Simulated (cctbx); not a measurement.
# Bonding in the diffraction of KVF₃

KVF₃ in the cubic space group Pm3̄m, a = 4.168 Å. Static structure factors of the conventional cell, from a density by PBE in GPAW (a 550 eV cutoff and 5 × 5 × 5 k-points), are set against those of free spherical atoms at the same places. The geometry is the one relaxed with PBE. The run is spin-polarised and started ferromagnetic. The right panel gives the relative changes of the structure factors for X-rays and for electrons, without the weakest reflections.

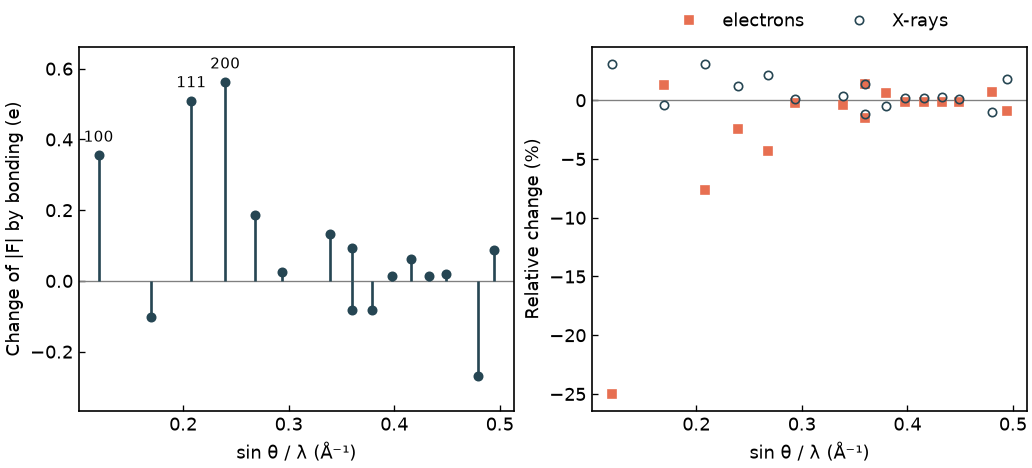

Among the reflections shown the largest change is on 200: |F| goes from 46.20 to 46.77 e, a change of +1.2 %. Electrons feel the nuclei and the electrons together, and at low angles the two nearly cancel, so the same change of density weighs more: for electrons the structure factor of 100 changes by −25.0 %, for X-rays by 3.1 %.

| reflection | d (Å) | free atoms (e) | crystal (e) | change (e) |
| --- | --- | --- | --- | --- |
| 100 | 4.168 | 11.58 | 11.94 | 0.355 |
| 110 | 2.947 | 25.41 | 25.31 | −0.101 |
| 111 | 2.407 | 16.39 | 16.90 | 0.509 |
| 200 | 2.084 | 46.20 | 46.77 | 0.562 |
| 210 | 1.864 | 8.61 | 8.79 | 0.187 |
| 211 | 1.702 | 20.18 | 20.20 | 0.026 |
| 220 | 1.474 | 36.54 | 36.67 | 0.133 |
| 221 | 1.389 | 6.93 | 7.03 | 0.093 |

The structure is taken as given: this run doesn't tell whether it is the form that the compound takes at room conditions.

Values given without a source come from calculations.

Measured cost of this study's runs, whether or not they are used above (KVF3), on shared hosts:

| program | run | level | atoms | k-mesh | cutoff | hardware | wall time |
| --- | --- | --- | --- | --- | --- | --- | --- |
| GPAW | SCF and density | PBE, spin-polarised | 5 | 5×5×5 | 550 eV | 4 MPI ranks of Intel Xeon at 2.60GHz (Ice Lake) | 12 s |
| cctbx | structure factors | – | – | – | – | 1 thread of Intel Xeon at 2.60GHz (Ice Lake) | 0.24 s |

Each time is that of one step. Some steps read the files of earlier runs, which need not all be listed here.
